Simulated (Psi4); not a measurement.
**AlF₃: polarizability calculation (part 1 of 2)**

The run: polarizability calculation of AlF₃, SMILES [F][Al]([F])[F]. Method and program: CC2/pcseg-1, RHF, sfX2C (Psi4 1.11).

The geometry comes from this level: GFN2-xTB.

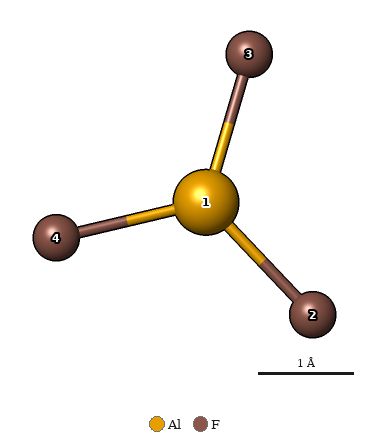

The structure as given in the input (ball-and-stick view, seen on its broad side; atoms are numbered from 1 in the order of the input). Sticks mark near contacts. Bond lengths as drawn: Al–F 1.63 Å.

Input file (job.dat):
```
memory 1600 MB

molecule {
  0 1
  Al    -0.000200    -0.000290    -0.001260
  F      1.630840    -0.027090     0.013490
  F     -0.791540     1.425990    -0.016640
  F     -0.839100    -1.398610     0.004400
}

set {
  freeze_core  true
  scf_type     pk
  omega        [1064, nm]
  relativistic x2c
}

energy_value, wavefunction = properties('cc2/pcseg-1', properties=['polarizability'], return_wfn=True)
```

Command:
```bash
psi4 -n 1 job.dat job.out
```

Log:
```
Psi4 1.11 release

   => Loading Basis Set <=

    Name: PCSEG-1
    Role: ORBITAL
    Keyword: BASIS

         ---------------------------------------------------------
                                   SCF
                              RHF Reference
                        1 Threads,   1525 MiB Core
         ---------------------------------------------------------

  ==> Geometry <==

    Molecular point group: c1
    Full point group: C1

    Geometry (in Angstrom), charge = 0, multiplicity = 1:

       Center              X                  Y                   Z               Mass
    ------------   -----------------  -----------------  -----------------  -----------------
         AL          -0.000180987272    -0.000262431544    -0.001137957472    26.981538530000
         F            1.630859012728    -0.027062431544     0.013612042528    18.998403162730
         F           -0.791520987272     1.426017568456    -0.016517957472    18.998403162730
         F           -0.839080987272    -1.398582431544     0.004522042528    18.998403162730

  Running in c1 symmetry.

  Rotational constants: A =      0.22238  B =      0.22233  C =      0.11118 [cm^-1]
  Rotational constants: A =   6666.79717  B =   6665.36887  C =   3333.04374 [MHz]
  Nuclear repulsion =  159.395255335653616

  Charge       = 0
  Multiplicity = 1
  Electrons    = 40
  Nalpha       = 20
  Nbeta        = 20

  ==> Algorithm <==

  SCF Algorithm Type is PK.
  DIIS enabled.
  MOM disabled.
  Fractional occupation disabled.
  Guess Type is SAD.
  Energy threshold   = 1.00e-10
  Density threshold  = 1.00e-10
  Integral threshold = 1.00e-12

  ==> Primary Basis <==

  Basis Set: PCSEG-1
    Blend: PCSEG-1
    Number of shells: 26
    Number of basis functions: 60
    Number of Cartesian functions: 64
    Spherical Harmonics?: true
    Max angular momentum: 2

   => Loading Basis Set <=

    Name: (PCSEG-1 AUX)
    Role: DECON
    Keyword: BASIS_RELATIVISTIC

  ==> Integral Setup <==

  Using in-core PK algorithm.
   Calculation information:
      Number of atoms:                   4
      Number of AO shells:              26
      Number of primitives:             61
      Number of atomic orbitals:        64
      Number of basis functions:        60

      Integral cutoff                 1.00e-12
      Number of threads:                 1

  Performing in-core PK
  Using 3350730 doubles for integral storage.
  We computed 53801 shell quartets total.
  Whereas there are 61776 unique shell quartets.

  ==> DiskJK: Disk-Based J/K Matrices <==

    J tasked:                  Yes
    K tasked:                  Yes
    wK tasked:                  No
    Memory [MiB]:             1144
    Schwarz Cutoff:          1E-12

 OEINTS: Using relativistic (X2C) overlap, kinetic, and potential integrals.
         ------------------------------------------------------------
         Spin-Free X2C Integrals at the One-Electron Level (SFX2C-1e)
         ------------------------------------------------------------

  ==> X2C Options <==

    Computational Basis: PCSEG-1
    X2C Basis: (PCSEG-1 AUX)
    The X2C Hamiltonian will be computed in the X2C Basis

    Comparing only 60 out of 119 elements of H_Dirac

    The 1-norm of |H_X2C - H_Dirac| is: 67.381973723808

    WARNING: The X2C and Dirac Hamiltonians have substatially different eigenvalues!
             This is probably caused by the recontraction of the basis set.

  Minimum eigenvalue in the overlap matrix is 3.5420832785E-02.
  Reciprocal condition number of the overlap matrix is 1.1535765672E-02.
    Using symmetric orthogonalization.

  ==> Pre-Iterations <==

  SCF Guess: Superposition of Atomic Densities via on-the-fly atomic UHF (no occupation information).

   -------------------------
    Irrep   Nso     Nmo
   -------------------------
     A         60      60
   -------------------------
    Total      60      60
   -------------------------

  ==> Iterations <==

                        Total Energy        Delta E     RMS |[F,P]|

   @RHF iter SAD:  -539.53585440964639   -5.39536e+02   0.00000e+00
   @RHF iter   1:  -540.87485598244280   -1.33900e+00   1.02918e-02 DIIS/ADIIS
   @RHF iter   2:  -540.94910592233236   -7.42499e-02   7.12548e-03 DIIS/ADIIS
   @RHF iter   3:  -541.00344870585343   -5.43428e-02   2.27617e-04 DIIS/ADIIS
   @RHF iter   4:  -541.00356795577363   -1.19250e-04   3.49574e-05 DIIS
   @RHF iter   5:  -541.00357229892813   -4.34315e-06   1.01959e-05 DIIS
   @RHF iter   6:  -541.00357277497835   -4.76050e-07   1.72419e-06 DIIS
   @RHF iter   7:  -541.00357278688671   -1.19084e-08   2.53071e-07 DIIS
   @RHF iter   8:  -541.00357278698607   -9.93623e-11   1.19300e-07 DIIS
   @RHF iter   9:  -541.00357278700756   -2.14868e-11   2.00354e-08 DIIS
   @RHF iter  10:  -541.00357278700847   -9.09495e-13   3.29591e-09 DIIS
   @RHF iter  11:  -541.00357278700881   -3.41061e-13   5.18374e-10 DIIS
   @RHF iter  12:  -541.00357278700847    3.41061e-13   5.52596e-11 DIIS
  Energy and wave function converged.

  ==> Post-Iterations <==

    Orbital Energies [Eh]
    ---------------------

    Doubly Occupied:

       1A    -58.704197     2A    -26.300935     3A    -26.300801
       4A    -26.300775     5A     -5.015193     6A     -3.322697
       7A     -3.321247     8A     -3.321234     9A     -1.598805
      10A     -1.586278    11A     -1.586114    12A     -0.742702
      13A     -0.698469    14A     -0.698379    15A     -0.675788
      16A     -0.666904    17A     -0.666848    18A     -0.657650
      19A     -0.657503    20A     -0.640352

    Virtual:

      21A      0.053277    22A      0.070391    23A      0.140359
      24A      0.140385    25A      0.251316    26A      0.332640
      27A      0.442117    28A      0.442316    29A      0.774540
      30A      0.774685    31A      0.925230    32A      1.098527
      33A      1.098661    34A      1.356907    35A      1.357007
      36A      1.365406    37A      1.404468    38A      1.404510
      39A      1.437930    40A      1.447905    41A      1.463397
      42A      1.463446    43A      2.296130    44A      2.296464
      45A      2.302335    46A      2.724639    47A      2.765827
      48A      2.765957    49A      2.769340    50A      2.769490
      51A      2.770397    52A      2.781987    53A      2.825672
      54A      2.936420    55A      2.936643    56A      2.995318
      57A      2.995482    58A      3.285958    59A      3.333952
      60A      3.334515

    Final Occupation by Irrep:
              A
    DOCC [    20 ]
    NA   [    20 ]
    NB   [    20 ]

  @RHF Final Energy:  -541.00357278700847

   => Energetics <=

    Nuclear Repulsion Energy =            159.3952553356536157
    One-Electron Energy =               -1073.8719092696546795
    Two-Electron Energy =                 373.4730811469926266
    Total Energy =                       -541.0035727870084656

Computation Completed

Properties will be evaluated at   0.000000,   0.000000,   0.000000 [a0]

Properties computed using the SCF density matrix

 Multipole Moments:

 ------------------------------------------------------------------------------------
     Multipole            Electronic (a.u.)      Nuclear  (a.u.)        Total (a.u.)
 ------------------------------------------------------------------------------------

 L = 1.  Multiply by 2.5417464519 to convert [e a0] to [Debye]
 Dipole X            :         -0.0010638           -0.0000746           -0.0011384
 Dipole Y            :         -0.0014935           -0.0001082           -0.0016018
 Dipole Z            :         -0.0058368           -0.0004692           -0.0063060
 Magnitude           :                                                    0.0066051

 ------------------------------------------------------------------------------------

	total time  =          1 seconds =       0.02 minutes
   => Loading Basis Set <=

    Name: (PCSEG-1 AUX)
    Role: DECON
    Keyword: BASIS_RELATIVISTIC

 MINTS: Wrapper to libmints.

   Calculation information:
      Number of threads:                 1
      Number of atoms:                   4
      Number of AO shells:              26
      Number of SO shells:              26
      Number of primitives:             61
      Number of atomic orbitals:        64
      Number of basis functions:        60

      Number of irreps:                  1
      Integral cutoff                 1.00e-12
      Number of functions per irrep: [  60 ]

 OEINTS: Overlap, kinetic, potential, dipole, and quadrupole integrals
         stored in file 35.

      Computing two-electron integrals...done
      Computed 1482025 non-zero two-electron integrals.
        Stored in file 33.

	Wfn Parameters:
	--------------------
	Wavefunction         = CC2
	Number of irreps     = 1
	Number of MOs        = 60
	Number of active MOs = 52
	AO-Basis             = NONE
	Semicanonical        = false
	Reference            = RHF
	Print Level          = 1

	IRREP	# MOs	# FZDC	# DOCC	# SOCC	# VIRT	# FZVR
	-----	-----	------	------	------	------	------
	 A	   60	    8	    12	    0	    40	    0
	Transforming integrals...
	IWL integrals will be deleted.
	(OO|OO)...
	Presorting SO-basis two-electron integrals.
	Sorting File: SO Ints (nn|nn) nbuckets = 1
	Constructing frozen core operators
	Starting first half-transformation.
	Sorting half-transformed integrals.
	First half integral transformation complete.
	Starting second half-transformation.
	Two-electron integral transformation complete.
	(OO|OV)...
	Starting second half-transformation.
	Two-electron integral transformation complete.
	(OO|VV)...
	Starting second half-transformation.
	Two-electron integral transformation complete.
	(OV|OO)...
	Starting first half-transformation.
	Sorting half-transformed integrals.
	First half integral transformation complete.
	Starting second half-transformation.
	Two-electron integral transformation complete.
	(OV|OV)...
	Starting second half-transformation.
	Two-electron integral transformation complete.
	(OV|VV)...
	Starting second half-transformation.
	Two-electron integral transformation complete.
	(VV|OO)...
	Starting first half-transformation.
	Sorting half-transformed integrals.
	First half integral transformation complete.
	Starting second half-transformation.
	Two-electron integral transformation complete.
	(VV|OV)...
	Starting second half-transformation.
	Two-electron integral transformation complete.
	(VV|VV)...
	Starting second half-transformation.
	Two-electron integral transformation complete.
	Frozen core energy     =   -578.35994728377500

	Size of irrep 0 of <ab|cd> integrals:      2.560 (MW) /     20.480 (MB)
	Total:                                     2.560 (MW) /     20.480 (MB)

	Size of irrep 0 of <ia|bc> integrals:      0.768 (MW) /      6.144 (MB)
	Total:                                     0.768 (MW) /      6.144 (MB)

	Size of irrep 0 of tijab amplitudes:       0.230 (MW) /      1.843 (MB)
	Total:                                     0.230 (MW) /      1.843 (MB)

	Nuclear Rep. energy          =    159.39525533565362
	SCF energy                   =   -541.00357278700847
	One-electron energy          =   -222.32617582728304
	Two-electron energy          =    100.28729498839448
	Reference energy             =   -541.00357278700994

	total time  =          1 seconds =       0.02 minutes
            **************************
            *                        *
            *        CCENERGY        *
            *                        *
            **************************

    Nuclear Rep. energy (wfn)     =  159.395255335653616
    SCF energy          (wfn)     = -541.003572787008466
    Reference energy    (file100) = -541.003572787009944
```

The Psi4 run behind this (4 atoms in its input) needed 14 s of wall time on one thread of Intel Xeon Platinum 8488C (Sapphire Rapids). The host was shared with other jobs, which can slow a run.
